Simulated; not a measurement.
## CH6Sn: geometry relaxation

- system: CH6Sn
- method: RKS B3LYP/def2-SVP

The input holds or restrains some coordinates. It belongs to a series of runs on one base structure; here: pulled along the bonds that form and break, towards end B.

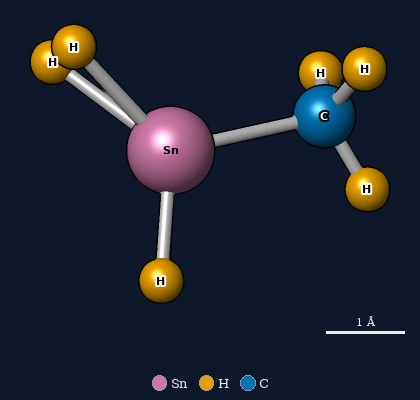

**Figure 1.** The starting structure (ball-and-stick view, seen at a tilt). Sticks mark near contacts. Bond lengths as drawn: C–H 1.11 Å, C–Sn 2.15 Å and H–Sn 1.74 to 1.94 Å.

Input file:
```yaml
crystal:
  periodic: [false, false, false]
  atoms:
    - { symbol: Sn, position_ang: [0.0, 0.0, 0.0] }
    - { symbol: H, position_ang: [1.2376, 0.0, 1.4939] }
    - { symbol: H, position_ang: [1.8209, 0.0, 0.6694] }
    - { symbol: H, position_ang: [-0.8195, 1.4198, -0.5794] }
    - { symbol: C, position_ang: [-1.0126, -1.7544, -0.716] }
    - { symbol: H, position_ang: [-1.5123, -2.2661, 0.1329] }
    - { symbol: H, position_ang: [-1.7727, -1.4617, -1.4701] }
    - { symbol: H, position_ang: [-0.2768, -2.4431, -1.1811] }
basis:
  gaussian: { orbitals: def2-SVP }
hamiltonian:
  xc: b3lyp
relax:
  f_tol: 0.15
  max_steps: 25
  restrain:
    - { distance: [1, 2], at: 0.66, k: 30.0 }
    - { distance: [0, 1], at: 2.94, k: 30.0 }
    - { distance: [0, 2], at: 2.94, k: 30.0 }
```

Hardware: 1 thread of Arm Neoverse V2, 24 GiB of memory available, shared host.

Command:
```bash
dft run input.yaml --threads 1 --pin off --max-ram 2048MiB --backend cpu --events-out ev --progress --plain --runs-dir out
```

The program's output:
```
The last accepted step is kept in [file] (removed where the run ends without a failure and the disk answers)
Engine: dft, aarch64-unknown-linux-gnu
Functional definition: B3LYP
  parameter a0 = 0.2
  parameter ax = 0.72
  parameter ac = 0.81
  exchange = (1 - a0 - ax)*slater_x + ax*b88_x + a0*exact_x
  correlation = (1 - ac)*vwn_rpa_c + ac*lyp_c
864 factors; integrals over basis functions are off by at most 3.5e-4 eV
mean field evaluation 1: about -6958.3589 eV, gradient 4.3e1 eV
mean field evaluation 2: about -6952.0204 eV, gradient 5.9e1 eV
mean field evaluation 4: about -6963.1436 eV, gradient 3.5e0 eV
mean field evaluation 8: about -6963.2145 eV, gradient 2.7e-2 eV
mean field -6963.21450524 eV, -255.8934132312 hartree, gradient 5.6e-5 eV, S^2 0.000000; 0 other end points of the search recorded, 0 dependent functions left out
the calculation of the forces begins
reference -6963.21474538 eV, -255.8934220562 hartree; 17, 17 occupied and 53, 53 virtual orbitals, 864 factors
relax step   1: F+E_penalty+E_count = -6963.21450524 eV  Δ(F+E_penalty+E_count) = +0.000e0 eV  max|allowed force component| = 1.739e0 eV/Å  E_restraint = 31.83746104 eV  max|allowed force component, restraints' pulls added| = 4.660e1 eV/Å  Δτ_max = 0.0000 Å  (25 SCF iters, accepted)
  distance H 1 - H 2 = 1.0100 Å
  distance Sn 0 - H 1 = 1.9399 Å
  distance Sn 0 - H 2 = 1.9400 Å
these checks for a lower state are left out or cut short: starts, cluster_reference, orbital_swaps, neighbouring_geometries, increment
864 factors; integrals over basis functions are off by at most 4.2e-4 eV
mean field evaluation 16: about -6962.3020 eV, gradient 1.4e1 eV
mean field -6962.62822899 eV, -255.8718679764 hartree, gradient 2.1e-5 eV, S^2 0.000000; 0 other end points of the search recorded, 0 dependent functions left out
[... from here on the field's lines of each further geometry are left out, up to the last ...]
relax step   2: F+E_penalty+E_count = -6962.62822899 eV  Δ(F+E_penalty+E_count) = +5.863e-1 eV  max|allowed force component| = 2.214e0 eV/Å  E_restraint = 17.07388179 eV  max|allowed force component, restraints' pulls added| = 3.225e1 eV/Å  Δτ_max = 0.1951 Å  (32 SCF iters, accepted)
relax step   3: F+E_penalty+E_count = -6962.16430922 eV  Δ(F+E_penalty+E_count) = +4.639e-1 eV  max|allowed force component| = 2.748e0 eV/Å  E_restraint = 6.43977592 eV  max|allowed force component, restraints' pulls added| = 1.891e1 eV/Å  Δτ_max = 0.1949 Å  (40 SCF iters, accepted)
relax step   4: F+E_penalty+E_count = -6962.34064879 eV  Δ(F+E_penalty+E_count) = -1.763e-1 eV  max|allowed force component| = 5.864e0 eV/Å  E_restraint = 0.72532266 eV  max|allowed force component, restraints' pulls added| = 4.434e0 eV/Å  Δτ_max = 0.1949 Å  (56 SCF iters, accepted)
relax step   5: F+E_penalty+E_count = -6963.97076943 eV  Δ(F+E_penalty+E_count) = -1.630e0 eV  max|allowed force component| = 4.185e0 eV/Å  E_restraint = 0.01298441 eV  max|allowed force component, restraints' pulls added| = 4.849e0 eV/Å  Δτ_max = 0.1949 Å  (30 SCF iters, accepted)
relax step   6: F+E_penalty+E_count = -6965.14442321 eV  Δ(F+E_penalty+E_count) = -1.174e0 eV  max|allowed force component| = 1.768e0 eV/Å  E_restraint = 0.08867342 eV  max|allowed force component, restraints' pulls added| = 3.442e0 eV/Å  Δτ_max = 0.1947 Å  (29 SCF iters, accepted)
relax step   7: F+E_penalty+E_count = -6965.56584209 eV  Δ(F+E_penalty+E_count) = -4.214e-1 eV  max|allowed force component| = 1.259e0 eV/Å  E_restraint = 0.08771702 eV  max|allowed force component, restraints' pulls added| = 1.135e0 eV/Å  Δτ_max = 0.1901 Å  (28 SCF iters, accepted)
relax step   8: F+E_penalty+E_count = -6965.67274817 eV  Δ(F+E_penalty+E_count) = -1.069e-1 eV  max|allowed force component| = 1.409e0 eV/Å  E_restraint = 0.05232417 eV  max|allowed force component, restraints' pulls added| = 4.111e-1 eV/Å  Δτ_max = 0.1948 Å  (26 SCF iters, accepted)
relax step   9: F+E_penalty+E_count = -6965.78100697 eV  Δ(F+E_penalty+E_count) = -1.083e-1 eV  max|allowed force component| = 1.424e0 eV/Å  E_restraint = 0.05043384 eV  max|allowed force component, restraints' pulls added| = 2.071e-1 eV/Å  Δτ_max = 0.2000 Å  (27 SCF iters, accepted)
relax step  10: F+E_penalty+E_count = -6965.85611759 eV  Δ(F+E_penalty+E_count) = -7.511e-2 eV  max|allowed force component| = 1.324e0 eV/Å  E_restraint = 0.05352356 eV  max|allowed force component, restraints' pulls added| = 2.275e-1 eV/Å  Δτ_max = 0.2000 Å  (27 SCF iters, accepted)
relax step  11: F+E_penalty+E_count = -6965.92180700 eV  Δ(F+E_penalty+E_count) = -6.569e-2 eV  max|allowed force component| = 1.344e0 eV/Å  E_restraint = 0.05518993 eV  max|allowed force component, restraints' pulls added| = 2.003e-1 eV/Å  Δτ_max = 0.1997 Å  (27 SCF iters, accepted)
relax step  12: F+E_penalty+E_count = -6965.95516132 eV  Δ(F+E_penalty+E_count) = -3.335e-2 eV  max|allowed force component| = 1.421e0 eV/Å  E_restraint = 0.05561357 eV  max|allowed force component, restraints' pulls added| = 1.295e-1 eV/Å  Δτ_max = 0.2000 Å  (26 SCF iters, accepted)
relax step  13: F+E_penalty+E_count = -6965.97610997 eV  Δ(F+E_penalty+E_count) = -2.095e-2 eV  max|allowed force component| = 1.312e0 eV/Å  E_restraint = 0.06409895 eV  max|allowed force component, restraints' pulls added| = 4.632e-1 eV/Å  Δτ_max = 0.1948 Å  (26 SCF iters, accepted)
relax step  14: F+E_penalty+E_count = -6965.97103911 eV  Δ(F+E_penalty+E_count) = +5.071e-3 eV  max|allowed force component| = 1.518e0 eV/Å  E_restraint = 0.05571706 eV  max|allowed force component, restraints' pulls added| = 1.752e-1 eV/Å  Δτ_max = 0.0937 Å  (26 SCF iters, accepted)
relax step  15: F+E_penalty+E_count = -6965.97320223 eV  Δ(F+E_penalty+E_count) = -2.163e-3 eV  max|allowed force component| = 1.493e0 eV/Å  E_restraint = 0.05331864 eV  max|allowed force component, restraints' pulls added| = 2.016e-1 eV/Å  Δτ_max = 0.1997 Å  (26 SCF iters, accepted)
the calculation of the forces begins
reference -6965.97522691 eV, -255.9948678813 hartree; 17, 17 occupied and 53, 53 virtual orbitals, 864 factors
relax step  16: F+E_penalty+E_count = -6965.97500086 eV  Δ(F+E_penalty+E_count) = -1.799e-3 eV  max|allowed force component| = 1.551e0 eV/Å  E_restraint = 0.05256449 eV  max|allowed force component, restraints' pulls added| = 3.979e-2 eV/Å  Δτ_max = 0.0677 Å  (27 SCF iters, accepted)
  distance H 1 - H 2 = 0.7192 Å
  distance Sn 0 - H 1 = 2.9396 Å
  distance Sn 0 - H 2 = 2.9400 Å
```

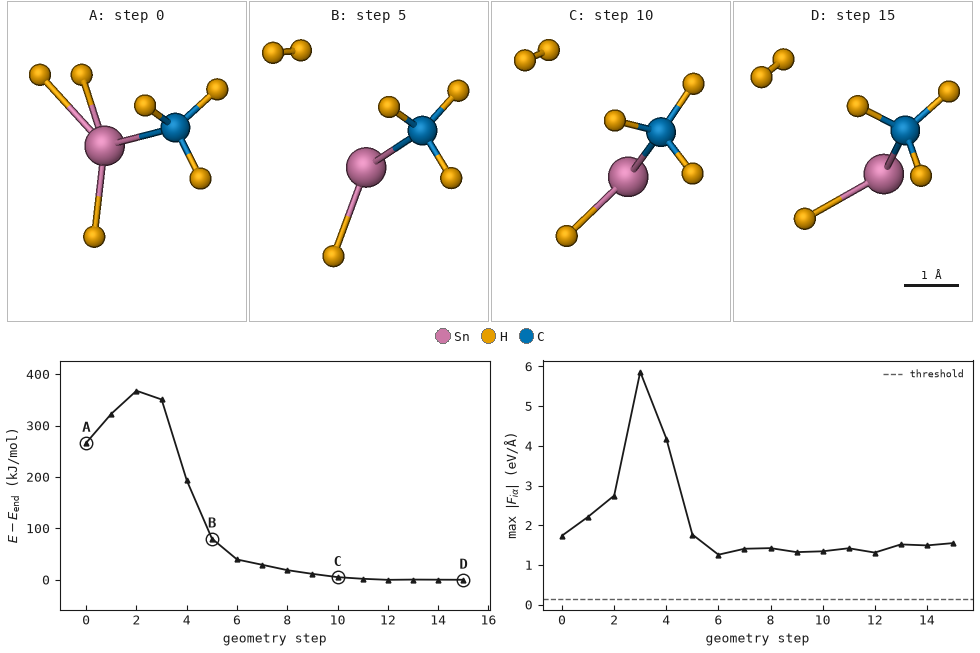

**Figure 2.** Frames of the restrained relaxation (ball-and-stick view, seen at a tilt) above the curves, on which the letters mark them (the first geometry is step 0 here and step 1 in the log).

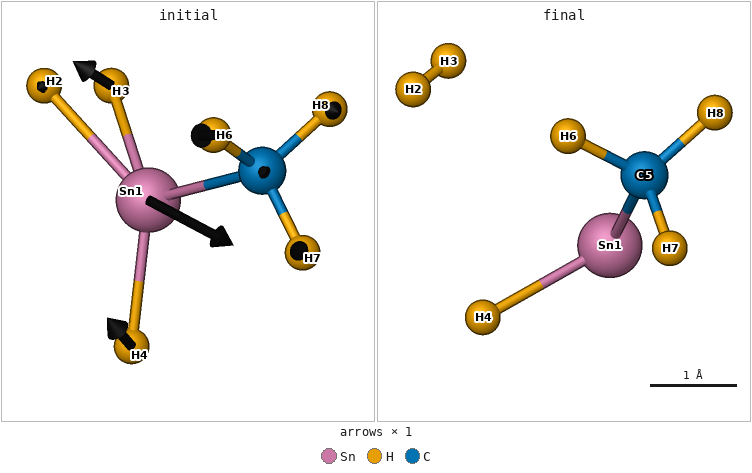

**Figure 3.** Before (left) and after (right) the restrained relaxation, at one scale (ball-and-stick view, seen at a tilt). The black arrows give the displacements, at true length. After 15 geometry steps the energy has fallen by 266.3 kJ/mol. The largest force component goes from 1.7 to 1.6 eV/Å. Sn1 moves most after the best rigid fit: 1.23 Å. By element the largest moves are Sn 1.23 Å, H 0.58 Å, C 0.13 Å. Distances before and after: Sn1–H2 1.940 → 2.940 Å, H2–H3 1.010 → 0.719 Å, Sn1–C5 2.148 → 2.232 Å, Sn1–H4 1.739 → 1.795 Å. New bonds form: H2–H3 (1.01 → 0.72 Å). Bonds break: Sn1–H2 (1.94 → 2.94 Å), Sn1–H3 (1.94 → 2.94 Å). Among the angles that change: H4–Sn1–C5 109.5° → 92.4°, Sn1–C5–H6 109.5° → 112.5°, Sn1–C5–H7 109.5° → 106.9°. (Atoms are counted from 1 in the order of the input.)

```
864 factors; integrals over basis functions are off by at most 4.5e-4 eV
mean field -6965.97500086 eV, -255.9948595743 hartree, gradient 6.7e-6 eV, S^2 0.000000; 1 other end points of the search recorded, 0 dependent functions left out
the calculation of the forces begins
reference -6965.97522691 eV, -255.9948678813 hartree; 17, 17 occupied and 53, 53 virtual orbitals, 864 factors
Total energy: -6965.97522691 eV, -255.9948678813 hartree
Atom 0 at     0.134642     0.202679    -1.199335 Å, force     0.032744    -0.036110     0.040656 eV/Å
Atom 1 at     1.164311     0.038989     1.549167 Å, force    -1.550835     0.340857     0.802611 eV/Å
Atom 2 at     1.785969    -0.097865     1.214421 Å, force     1.516288    -0.339405    -0.852507 eV/Å
Atom 3 at    -0.934605     1.124475    -0.091417 Å, force    -0.011451     0.009007     0.018148 eV/Å
Atom 4 at    -0.959875    -1.705312    -0.819356 Å, force    -0.005997    -0.038995     0.008074 eV/Å
Atom 5 at    -1.124823    -1.891363     0.254979 Å, force     0.008064     0.039133    -0.039795 eV/Å
Atom 6 at    -1.954450    -1.605943    -1.293204 Å, force     0.020101    -0.007348     0.022769 eV/Å
Atom 7 at    -0.446570    -2.571161    -1.265655 Å, force    -0.008915     0.032861     0.000045 eV/Å
Dipole moment:     0.076036    -0.086880     0.004783 e Å
```

Trajectory as extended XYZ (Å, eV, eV/Å), 16 frames, from step=1 to step=16:
```
8
Properties=species:S:1:pos:R:3:forces:R:3 step=1 energy=-6963.21450
Sn    0.0000    0.0000    0.0000    0.6916   0.6852   0.4466
H     1.2376    0.0000    1.4939   -1.6696   0.0279   0.4848
H     1.8209    0.0000    0.6694   -0.0986   0.0408  -1.7392
H    -0.8195    1.4198   -0.5794    0.7378  -0.0211   0.5263
C    -1.0126   -1.7544   -0.7160    0.1743  -1.3575   0.2599
H    -1.5123   -2.2661    0.1329    0.1504   0.1572  -0.3768
H    -1.7727   -1.4617   -1.4701    0.3757   0.2664   0.2781
H    -0.2768   -2.4431   -1.1811   -0.3616   0.2011   0.1202
8
Properties=species:S:1:pos:R:3:forces:R:3 step=2 energy=-6962.62823
Sn   -0.1591    0.0042   -0.1128    2.0983   0.7300   1.3743
H     1.3253    0.0002    1.5392   -0.6982   0.0262  -1.0756
H     1.8928    0.0002    0.7370   -1.2738   0.0363  -0.3018
H    -0.8183    1.4230   -0.5785    0.1730   1.1838   0.1321
C    -1.0150   -1.7635   -0.7172   -0.3106  -2.2143  -0.0087
H    -1.5120   -2.2659    0.1319    0.0547   0.0273  -0.3255
H    -1.7712   -1.4608   -1.4690    0.2434   0.0957   0.1736
H    -0.2778   -2.4428   -1.1809   -0.2869   0.1149   0.0316
8
Properties=species:S:1:pos:R:3:forces:R:3 step=3 energy=-6962.16431
Sn   -0.3175    0.0112   -0.2262    2.1567   0.7104   0.9213
H     1.4401   -0.0003    1.5562    0.1917   0.0193  -1.2667
H     1.9468   -0.0001    0.8397   -1.3311   0.0273   0.6005
H    -0.8214    1.4426   -0.5806   -0.2244   2.4165   0.0137
C    -1.0213   -1.7852   -0.7199   -0.6226  -2.7482  -0.0270
H    -1.5131   -2.2679    0.1307   -0.1221  -0.2414  -0.1915
H    -1.7703   -1.4619   -1.4684    0.0678  -0.1204   0.0533
H    -0.2787   -2.4439   -1.1819   -0.1160  -0.0635  -0.1035
8
Properties=species:S:1:pos:R:3:forces:R:3 step=4 energy=-6962.34065
Sn   -0.4646    0.0290   -0.3529    5.8636   0.2837   1.7770
H     1.5727   -0.0017    1.5617    0.0870  -0.0226   1.2716
H     1.9928   -0.0014    0.9657    0.9472  -0.0147  -0.3508
H    -0.8302    1.5111   -0.5798   -3.0442   3.3263  -1.0009
C    -1.0357   -1.8340   -0.7222   -3.4173  -1.3454  -1.9026
H    -1.5211   -2.2834    0.1324   -0.4804  -0.5246   0.2612
H    -1.7721   -1.4720   -1.4684   -0.5253  -1.7421  -0.2353
H    -0.2772   -2.4530   -1.1870    0.5694   0.0393   0.1799
8
Properties=species:S:1:pos:R:3:forces:R:3 step=5 energy=-6963.97077
Sn   -0.3881    0.0757   -0.4269    4.1851   0.0800   0.7938
H     1.7279   -0.0046    1.6447   -1.8227  -0.0268   3.2566
H     2.1314   -0.0035    1.1002    2.3727  -0.0052  -2.7042
H    -0.9893    1.6131   -0.6274   -2.2815   1.1995  -0.4863
C    -1.1313   -1.8731   -0.7730   -1.1195   0.1272  -0.5971
H    -1.5575   -2.3034    0.1296   -0.3892  -0.3700   0.1020
H    -1.8530   -1.5717   -1.5251   -0.8075  -1.1410  -0.5144
H    -0.2755   -2.4380   -1.1725   -0.1374   0.1364   0.1496
8
Properties=species:S:1:pos:R:3:forces:R:3 step=6 energy=-6965.14442
Sn   -0.2105    0.1196   -0.4934    1.7675   0.2871  -0.1771
H     1.7879   -0.0010    1.7206   -0.9025  -0.0315   1.6482
H     2.2463    0.0019    1.1732    1.2537  -0.0024  -1.1976
H    -1.1498    1.6278   -0.6457   -1.0570  -0.2193  -0.0249
C    -1.1743   -1.8514   -0.7855   -0.3411   0.6926  -0.2084
H    -1.5903   -2.3172    0.1143   -0.2276  -0.0878   0.0121
H    -1.9214   -1.6521   -1.5618   -0.3449  -0.5761  -0.0738
H    -0.3234   -2.4332   -1.1721   -0.1482  -0.0625   0.0215
8
Properties=species:S:1:pos:R:3:forces:R:3 step=7 energy=-6965.56584
Sn   -0.0336    0.1318   -0.5620   -0.1433   0.4353  -0.4535
H     1.8223    0.0086    1.7569   -0.7974  -0.0452   1.2591
H     2.3245    0.0205    1.2367    1.0364   0.0156  -0.8700
H    -1.2944    1.5069   -0.6295    0.0205  -0.6556   0.1066
C    -1.1902   -1.7941   -0.7935   -0.0102   0.4638  -0.4125
H    -1.6216   -2.2649    0.1016   -0.0954   0.1138   0.0622
H    -1.9596   -1.6771   -1.5862    0.0777  -0.1073   0.3134
H    -0.3827   -2.4371   -1.1744   -0.0883  -0.2203  -0.0054
8
Properties=species:S:1:pos:R:3:forces:R:3 step=8 energy=-6965.67275
Sn    0.0423    0.1210   -0.5643   -0.5235   0.3339  -0.5505
H     1.8473    0.0334    1.7659   -0.9655  -0.0620   1.4086
H     2.3526    0.0522    1.2557    1.2045   0.0336  -1.0058
H    -1.3592    1.3278   -0.5884    0.2034  -0.3815   0.1140
C    -1.1771   -1.7477   -0.8201    0.1217  -0.1460  -0.4111
H    -1.6498   -2.1529    0.0913   -0.0009   0.1344   0.0140
H    -1.9528   -1.6495   -1.6101    0.1188   0.1213   0.2973
H    -0.4387   -2.4897   -1.1803   -0.1586  -0.0336   0.1334
8
Properties=species:S:1:pos:R:3:forces:R:3 step=9 energy=-6965.78101
Sn    0.0727    0.1677   -0.6934   -0.3030   0.2116  -0.5299
H     1.7633   -0.0230    1.7217   -1.2003  -0.1065   1.4245
H     2.2918    0.0070    1.2399    1.3333   0.0635  -1.1027
H    -1.4065    1.2001   -0.4791    0.1025  -0.1091   0.1082
C    -1.1185   -1.7151   -0.8418    0.2034  -0.1712   0.0651
H    -1.5944   -1.9635    0.1233   -0.0412   0.0403  -0.0386
H    -1.9093   -1.6428   -1.6076   -0.0027   0.0975   0.0493
H    -0.4345   -2.5359   -1.1133   -0.0921  -0.0262   0.0242
8
Properties=species:S:1:pos:R:3:forces:R:3 step=10 energy=-6965.85612
Sn    0.0639    0.2630   -0.8416   -0.2218   0.1029  -0.3819
H     1.6286   -0.0945    1.6397   -1.2926   0.0784   1.3031
H     2.1746   -0.1424    1.1772    1.3240  -0.1197  -1.0964
H    -1.4399    1.1594   -0.3906    0.0974  -0.0094   0.0922
C    -1.0409   -1.6767   -0.8136    0.1552  -0.1108   0.1989
H    -1.5278   -1.8342    0.1648   -0.0161   0.0317  -0.0488
H    -1.8352   -1.6611   -1.5797    0.0236   0.0347  -0.0132
H    -0.3585   -2.5190   -1.0066   -0.0697  -0.0078  -0.0539
8
Properties=species:S:1:pos:R:3:forces:R:3 step=11 energy=-6965.92181
Sn    0.0650    0.3042   -1.0007   -0.1687  -0.0080  -0.1452
H     1.4548   -0.1507    1.5587   -1.3444   0.0832   1.0905
H     2.0318   -0.1971    1.1304    1.3039  -0.0924  -1.0057
H    -1.3497    1.1500   -0.2647    0.1136   0.0266   0.0467
C    -0.9818   -1.6589   -0.7849    0.0858  -0.0396   0.1022
H    -1.4441   -1.7708    0.2098    0.0213   0.0292  -0.0257
H    -1.8018   -1.6713   -1.5268    0.0472  -0.0135  -0.0083
H    -0.3096   -2.5108   -0.9721   -0.0587   0.0145  -0.0545
8
Properties=species:S:1:pos:R:3:forces:R:3 step=12 energy=-6965.95516
Sn    0.0735    0.2842   -1.0980   -0.1301  -0.0248   0.0152
H     1.3414   -0.1479    1.5223   -1.4213  -0.0189   0.9574
H     1.9441   -0.1431    1.1270    1.3610   0.0256  -0.9489
H    -1.1933    1.1426   -0.1403    0.1123   0.0173  -0.0065
C    -0.9717   -1.6678   -0.7877    0.0601  -0.0073   0.0418
H    -1.3919   -1.7646    0.2258    0.0318   0.0170  -0.0184
H    -1.8208   -1.6825   -1.4968    0.0354  -0.0178  -0.0049
H    -0.3167   -2.5263   -1.0027   -0.0491   0.0089  -0.0357
8
Properties=species:S:1:pos:R:3:forces:R:3 step=13 energy=-6965.97611
Sn    0.0729    0.2600   -1.1797   -0.0750   0.0506   0.1402
H     1.2197   -0.1437    1.4988   -1.3124  -0.1116   0.7288
H     1.8478   -0.0851    1.1408    1.2667   0.1214  -0.7725
H    -1.0225    1.1723   -0.0515    0.1189  -0.1256  -0.1196
C    -0.9585   -1.6868   -0.7975   -0.1088   0.0181   0.1008
H    -1.2904   -1.7788    0.2533    0.0550  -0.0274  -0.1765
H    -1.8663   -1.6889   -1.4361    0.1019  -0.0130   0.0830
H    -0.3380   -2.5545   -1.0785   -0.0465   0.0877   0.0158
8
Properties=species:S:1:pos:R:3:forces:R:3 step=14 energy=-6965.97104
Sn    0.1036    0.2384   -1.2161   -0.0382  -0.0179   0.1282
H     1.1619   -0.1189    1.4982   -1.5180  -0.1354   0.7680
H     1.7972   -0.0562    1.1639    1.4902   0.1405  -0.8218
H    -0.9540    1.1086   -0.0563    0.0173   0.0779  -0.0163
C    -0.9557   -1.6784   -0.7946   -0.0492  -0.1651  -0.0668
H    -1.2116   -1.8060    0.2734    0.0520   0.0272  -0.1752
H    -1.9080   -1.6488   -1.3682    0.1642  -0.0058   0.1183
H    -0.3688   -2.5441   -1.1507   -0.1184   0.0786   0.0655
8
Properties=species:S:1:pos:R:3:forces:R:3 step=15 energy=-6965.97320
Sn    0.1092    0.2122   -1.2137    0.0383  -0.0520   0.0854
H     1.1623    0.0792    1.5238   -1.4929   0.5342   0.7726
H     1.7636   -0.1385    1.1941    1.4698  -0.5352  -0.8304
H    -0.9031    1.1099   -0.0333   -0.0207   0.0109  -0.0042
C    -0.9605   -1.7100   -0.8165    0.2016   0.0672  -0.0056
H    -1.1589   -1.8706    0.2525   -0.0052   0.0013   0.0501
H    -1.9325   -1.6146   -1.3262   -0.1117  -0.0698  -0.0607
H    -0.4154   -2.5731   -1.2311   -0.0792   0.0434  -0.0072
8
Properties=species:S:1:pos:R:3:forces:R:3 step=16 energy=-6965.97500
Sn    0.1346    0.2027   -1.1993    0.0327  -0.0361   0.0407
H     1.1643    0.0390    1.5492   -1.5508   0.3409   0.8026
H     1.7860   -0.0979    1.2144    1.5163  -0.3394  -0.8525
H    -0.9346    1.1245   -0.0914   -0.0115   0.0090   0.0181
C    -0.9599   -1.7053   -0.8194   -0.0060  -0.0390   0.0081
H    -1.1248   -1.8914    0.2550    0.0081   0.0391  -0.0398
H    -1.9545   -1.6059   -1.2932    0.0201  -0.0073   0.0228
H    -0.4466   -2.5712   -1.2657   -0.0089   0.0329   0.0000
```

Results in brief:

| quantity | value |
| --- | --- |
| outcome | converged under the restraints of the input |
| total energy | −6965.9752 eV |
| mean-field energy | −6965.9752 eV |
| largest force (length of the vector) at the end, held atoms and coordinates included | 1.779 eV/Å |
| wall time | 40 s |
| peak memory | 0.13 GiB |
